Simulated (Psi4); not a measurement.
**Single-point calculation of C3H3F3**

System: C3H3F3.
Method: wB97M-V/def2-TZVPP, RKS (Psi4 1.11).

The geometry was optimised with PBE0/def2-TZVP.

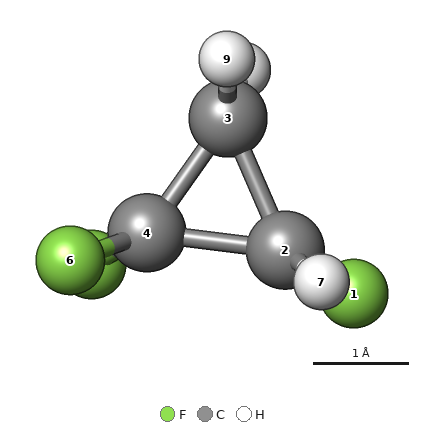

*The input geometry (ball-and-stick view, seen on its broad side; atoms are numbered from 1 in the order of the input).*

Bond lengths as drawn: C–C 1.48 to 1.52 Å, C–F 1.33 to 1.35 Å and C–H 1.08 Å.

The input (c3h3f3.dat)
```
memory 5.5 GB

molecule molecule1 {
  0 1
  F     -1.456394    -0.860874     0.888612
  C     -0.369669    -0.068670     0.749058
  C      0.731830    -0.535101    -0.187242
  C     -0.141326     0.604784    -0.546031
  F     -1.030277     0.460044    -1.530249
  F      0.358730     1.848820    -0.548788
  H     -0.096068     0.450700     1.661007
  H      0.534419    -1.458404    -0.718550
  H      1.759334    -0.349995     0.098096
  symmetry c1
}

set {
  scf_type df
  dft_radial_points 99
  dft_spherical_points 590
  dft_vv10_postscf true
}

energy('wb97m-v/def2-TZVPP')
print_variables()
```

Run as:
```bash
psi4 -i c3h3f3.dat -o c3h3f3.out -n 2
```

Log
```
Psi4 1.11 release

   => Loading Basis Set <=

    Name: DEF2-TZVPP
    Role: ORBITAL
    Keyword: BASIS

         ---------------------------------------------------------
                                   SCF
                              RKS Reference
                        2 Threads,   5245 MiB Core
         ---------------------------------------------------------

  ==> Geometry <==

    Molecular point group: c1
    Full point group: C1

    Geometry (in Angstrom), charge = 0, multiplicity = 1:

       Center              X                  Y                   Z               Mass
    ------------   -----------------  -----------------  -----------------  -----------------
         F           -1.086022553835    -1.133251515587     1.111256778114    18.998403162730
         C            0.000702446165    -0.341047515587     0.971702778114    12.000000000000
         C            1.102201446165    -0.807478515587     0.035402778114    12.000000000000
         C            0.229045446165     0.332406484413    -0.323386221886    12.000000000000
         F           -0.659905553835     0.187666484413    -1.307604221886    18.998403162730
         F            0.729101446165     1.576442484413    -0.326143221886    18.998403162730
         H            0.274303446165     0.178322484413     1.883651778114     1.007825032230
         H            0.904790446165    -1.730781515587    -0.495905221886     1.007825032230
         H            2.129705446165    -0.622372515587     0.320740778114     1.007825032230

  Running in c1 symmetry.

  Rotational constants: A =      0.19533  B =      0.10129  C =      0.08793 [cm^-1]
  Rotational constants: A =   5855.80836  B =   3036.58920  C =   2636.12186 [MHz]
  Nuclear repulsion =  252.735202799755228

  Charge       = 0
  Multiplicity = 1
  Electrons    = 48
  Nalpha       = 24
  Nbeta        = 24

  ==> Algorithm <==

  SCF Algorithm Type is DF.
  DIIS enabled.
  MOM disabled.
  Fractional occupation disabled.
  Guess Type is SAD.
  Energy threshold   = 1.00e-06
  Density threshold  = 1.00e-06
  Integral threshold = 1.00e-12

  ==> Primary Basis <==

  Basis Set: DEF2-TZVPP
    Blend: DEF2-TZVPP
    Number of shells: 84
    Number of basis functions: 228
    Number of Cartesian functions: 261
    Spherical Harmonics?: true
    Max angular momentum: 3

  ==> DFT Potential <==

   => LibXC <=

    Version 7.1.2

   => Composite Functional: WB97M-V <=

    wB97M-V Hyb-GGA Exchange-Correlation Functional

    Deriv               =              1
    GGA                 =           TRUE
    Meta                =           TRUE

    Exchange Hybrid     =           TRUE
    MP2 Hybrid          =          FALSE

   => Exchange-Correlation Functionals <=

    1.0000   wB97M-V exchange-correlation functional

   => Exact (HF) Exchange <=

    0.8500            HF,LR [omega = 0.3000]
    0.1500               HF

   => LibXC Density Thresholds  <==

    XC_HYB_MGGA_XC_WB97M_V:  1.00E-13

   => VV10 Non-Local Parameters <=

    VV10 B              =     6.0000E+00
    VV10 C              =     1.0000E-02

   => Molecular Quadrature <=

    Radial Scheme          =       TREUTLER
    Pruning Scheme         =           NONE
    Nuclear Scheme         =       TREUTLER

    Blocking Scheme        =         OCTREE
    BS radius alpha        =              1
    Pruning alpha          =              1
    Radial Points          =             99
    Spherical Points       =            590
    Total Points           =         497732
    Total Blocks           =           3562
    Max Points             =            256
    Max Functions          =            221
    Weights Tolerance      =       1.00E-15

   => Loading Basis Set <=

    Name: (DEF2-TZVPP AUX)
    Role: JKFIT
    Keyword: DF_BASIS_SCF

  ==> Integral Setup <==

  DFHelper Memory: AOs need 0.585 GiB; user supplied 0.585 GiB.
  SCF_SUBTYPE=INCORE selected. In-core MEM_DF algorithm will be used.
  Using in-core AOs.

  ==> MemDFJK: Density-Fitted J/K Matrices <==

    J tasked:                   Yes
    K tasked:                   Yes
    wK tasked:                  Yes
    Omega:                3.000E-01
    Memory [MiB]:               599
    Algorithm:                 Core
    Schwarz Cutoff:           1E-12
    Mask sparsity (%):       3.4818
    Fitting Condition:        1E-10

   => Auxiliary Basis Set <=

  Basis Set: (DEF2-TZVPP AUX)
    Blend: DEF2-UNIVERSAL-JKFIT
    Number of shells: 168
    Number of basis functions: 510
    Number of Cartesian functions: 606
    Spherical Harmonics?: true
    Max angular momentum: 4

  Cached 50.0% of DFT collocation blocks in 2.976 [GiB].

  Minimum eigenvalue in the overlap matrix is 2.6004689849E-04.
  Reciprocal condition number of the overlap matrix is 2.9853872644E-05.
    Using symmetric orthogonalization.

  ==> Pre-Iterations <==

  SCF Guess: Superposition of Atomic Densities via on-the-fly atomic UHF (no occupation information).

   -------------------------
    Irrep   Nso     Nmo
   -------------------------
     A        228     228
   -------------------------
    Total     228     228
   -------------------------

  VV10: post-SCF option active

  ==> Iterations <==

                           Total Energy        Delta E     RMS |[F,P]|

   @DF-RKS iter SAD:  -415.58048332973488   -4.15580e+02   0.00000e+00
   @DF-RKS iter   1:  -415.71426913051607   -1.33786e-01   2.54848e-03 DIIS/ADIIS
   @DF-RKS iter   2:  -415.78847731022836   -7.42082e-02   1.86162e-03 DIIS/ADIIS
   @DF-RKS iter   3:  -415.85147327539698   -6.29960e-02   2.02479e-04 DIIS/ADIIS
   @DF-RKS iter   4:  -415.85218797567688   -7.14700e-04   1.10048e-04 DIIS/ADIIS
   @DF-RKS iter   5:  -415.85241826067374   -2.30285e-04   2.50931e-05 DIIS
   @DF-RKS iter   6:  -415.85243240922210   -1.41485e-05   6.48495e-06 DIIS
   @DF-RKS iter   7:  -415.85243354794545   -1.13872e-06   1.95947e-06 DIIS
   @DF-RKS iter   8:  -415.85243368532389   -1.37378e-07   7.52147e-07 DIIS
  Energy and wave function converged.

  ==> Computing Non-Self-Consistent VV10 Energy Correction <==

  ==> Post-Iterations <==

   Electrons on quadrature grid:
      Ntotal   =   47.9999994751 ; deviation = -5.249e-07

    Orbital Energies [Eh]
    ---------------------

    Doubly Occupied:

       1A    -24.932321     2A    -24.931944     3A    -24.918867
       4A    -10.525757     5A    -10.453362     6A    -10.378186
       7A     -1.413989     8A     -1.366090     9A     -1.356012
      10A     -1.022958    11A     -0.774992    12A     -0.772113
      13A     -0.705320    14A     -0.687380    15A     -0.636323
      16A     -0.631845    17A     -0.597319    18A     -0.573229
      19A     -0.563666    20A     -0.543380    21A     -0.530634
      22A     -0.521080    23A     -0.429451    24A     -0.399295

    Virtual:

      25A      0.100052    26A      0.120283    27A      0.143775
      28A      0.159360    29A      0.175806    30A      0.190174
      31A      0.207278    32A      0.237098    33A      0.243849
      34A      0.286066    35A      0.323681    36A      0.345528
      37A      0.369066    38A      0.379023    39A      0.391581
      40A      0.416102    41A      0.427935    42A      0.445164
      43A      0.448415    44A      0.474866    45A      0.494116
      46A      0.509593    47A      0.533010    48A      0.543104
      49A      0.568202    50A      0.591840    51A      0.605368
      52A      0.750597    53A      0.782306    54A      0.788966
      55A      0.794386    56A      0.801794    57A      0.829556
      58A      0.853631    59A      0.889591    60A      0.909177
      61A      0.937995    62A      0.986914    63A      0.991760
      64A      1.011330    65A      1.019919    66A      1.036474
      67A      1.069881    68A      1.085575    69A      1.092134
      70A      1.105743    71A      1.125302    72A      1.153385
      73A      1.217175    74A      1.218620    75A      1.274958
      76A      1.297364    77A      1.324738    78A      1.368435
      79A      1.404176    80A      1.422687    81A      1.495008
      82A      1.518654    83A      1.538555    84A      1.577843
      85A      1.582201    86A      1.603229    87A      1.636215
      88A      1.676356    89A      1.869818    90A      1.944454
      91A      1.967120    92A      2.038975    93A      2.054397
      94A      2.079530    95A      2.130563    96A      2.186702
      97A      2.191063    98A      2.304426    99A      2.317371
     100A      2.356582   101A      2.390689   102A      2.461560
     103A      2.468911   104A      2.481238   105A      2.521562
     106A      2.533626   107A      2.564242   108A      2.589702
     109A      2.625036   110A      2.638265   111A      2.667550
     112A      2.735052   113A      2.763248   114A      2.797904
     115A      2.858765   116A      2.887430   117A      2.898597
     118A      2.931062   119A      2.957300   120A      2.969654
     121A      3.037769   122A      3.060816   123A      3.088636
     124A      3.090611   125A      3.124406   126A      3.141601
     127A      3.152383   128A      3.201307   129A      3.221968
     130A      3.257897   131A      3.278562   132A      3.316535
     133A      3.326258   134A      3.370277   135A      3.374283
     136A      3.418319   137A      3.461871   138A      3.506812
     139A      3.577746   140A      3.611752   141A      3.653591
     142A      3.670880   143A      3.691615   144A      3.704603
     145A      3.768661   146A      3.801709   147A      3.820825
     148A      3.856368   149A      3.882236   150A      3.918551
     151A      3.939747   152A      3.981719   153A      3.990256
     154A      4.028042   155A      4.044879   156A      4.072969
     157A      4.091088   158A      4.107129   159A      4.145286
     160A      4.186551   161A      4.195088   162A      4.223033
     163A      4.238915   164A      4.264521   165A      4.285223
     166A      4.436539   167A      4.522162   168A      4.562332
     169A      4.683174   170A      4.718882   171A      4.763814
     172A      4.839849   173A      4.926972   174A      4.943293
     175A      4.995369   176A      5.046541   177A      5.137598
     178A      5.159019   179A      5.227963   180A      5.281624
     181A      5.325472   182A      5.444562   183A      5.528900
     184A      5.634769   185A      5.647684   186A      5.766158
     187A      6.977855   188A      6.980679   189A      6.983381
     190A      6.984327   191A      6.990324   192A      6.996408
     193A      7.000185   194A      7.043096   195A      7.074071
     196A      7.122878   197A      7.139492   198A      7.166767
     199A      7.223557   200A      7.356048   201A      7.396752
     202A      7.456840   203A      7.478384   204A      7.539940
     205A      7.559287   206A      7.660423   207A      7.922732
     208A      8.438560   209A      8.505403   210A      8.509550
     211A      8.536836   212A      8.563753   213A      8.640417
     214A      8.872909   215A      8.937382   216A      8.960191
     217A      9.006930   218A      9.063496   219A      9.080343
     220A      9.115635   221A      9.149492   222A      9.167615
     223A     23.153514   224A     23.343109   225A     23.700742
     226A     57.652589   227A     57.805832   228A     57.862713

    Final Occupation by Irrep:
              A
    DOCC [    24 ]
    NA   [    24 ]
    NB   [    24 ]

  @DF-RKS Final Energy:  -415.65992989361081

   => Energetics <=

    Nuclear Repulsion Energy =            252.7352027997552284
    One-Electron Energy =               -1075.4844758512329008
    Two-Electron Energy =                 442.3032660592192542
    DFT Exchange-Correlation Energy =     -35.4063347367038048
    Empirical Dispersion Energy =           0.0000000000000000
    VV10 Nonlocal Energy =                  0.1924118353513971
    Total Energy =                       -415.6599298936108084

Computation Completed

Properties will be evaluated at   0.000000,   0.000000,   0.000000 [a0]

Properties computed using the SCF density matrix

 Multipole Moments:

 ------------------------------------------------------------------------------------
     Multipole            Electronic (a.u.)      Nuclear  (a.u.)        Total (a.u.)
 ------------------------------------------------------------------------------------

 L = 1.  Multiply by 2.5417464519 to convert [e a0] to [Debye]
 Dipole X            :         -3.3377016            4.0611262            0.7234246
 Dipole Y            :          2.3697274           -2.6339603           -0.2642329
 Dipole Z            :         -1.7068984            2.0945485            0.3876501
 Magnitude           :                                                    0.8622267

 ------------------------------------------------------------------------------------

	total time  =         44 seconds =       0.73 minutes

  Variable Map:
  ----------------------------------------------------------------------------
  "CURRENT ENERGY"              =>    -415.659929893611
  "CURRENT REFERENCE ENERGY"    =>    -415.659929893611
  "DD SOLVATION ENERGY"         =>       0.000000000000
  "DFT FUNCTIONAL TOTAL ENERGY" =>    -415.659929893611
  "DFT TOTAL ENERGY"            =>    -415.659929893611
  "DFT VV10 ENERGY"             =>       0.192411835351
  "DFT XC ENERGY"               =>     -35.406334736704
  "GRID ELECTRONS ALPHA"        =>      23.999999737558
  "GRID ELECTRONS BETA"         =>      23.999999737558
  "GRID ELECTRONS TOTAL"        =>      47.999999475117
  "NUCLEAR REPULSION ENERGY"    =>     252.735202799755
  "ONE-ELECTRON ENERGY"         =>   -1075.484475851233
  "PCM POLARIZATION ENERGY"     =>       0.000000000000
  "PE ENERGY"                   =>       0.000000000000
  "SCF ITERATION ENERGY"        =>    -415.852433685324
  "SCF ITERATIONS"              =>       8.000000000000
  "SCF TOTAL ENERGY"            =>    -415.659929893611
  "TWO-ELECTRON ENERGY"         =>     442.303266059219
  "XC GRID RADIAL POINTS"       =>      99.000000000000
  "XC GRID SPHERICAL POINTS"    =>     590.000000000000
  "XC GRID TOTAL POINTS"        =>  497732.000000000000

  Array Variable Map:
  ----------------------------------------------------------------------------
  "CURRENT DIPOLE"              =>       0.723424613834 ... 0.387650123534 1 by 3
  "SCF DIPOLE"                  =>       0.723424613834 ... 0.387650123534 1 by 3
  "SCF TOTAL ENERGIES"          =>    -415.580483329735 ... -415.852433685324 1 by 9

    Psi4 run time: 0:00:43.71
```

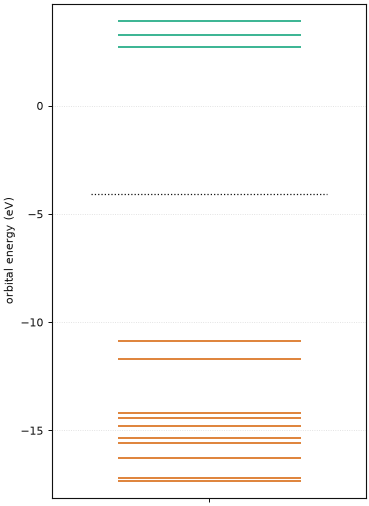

*Orbital energies near the frontier; the dotted line parts filled from empty levels, and levels within 0.02 eV of each other stand side by side.*

Highest filled −10.87 eV, lowest empty 2.72 eV, 13.59 eV apart.

Results in brief

| quantity | value |
| --- | --- |
| outcome | converged |
| total energy | −415.659930 hartree |
| basis functions | 228 |
| HOMO | −10.87 eV |
| LUMO | 2.72 eV |
| dipole moment | 2.19 D |
| hardware | 2 threads of Intel Xeon (Sapphire Rapids), 32 GiB of memory available, shared host |
| wall time | 46 s (CPU time 2.7 min) |
| peak memory | 3.9 GiB |
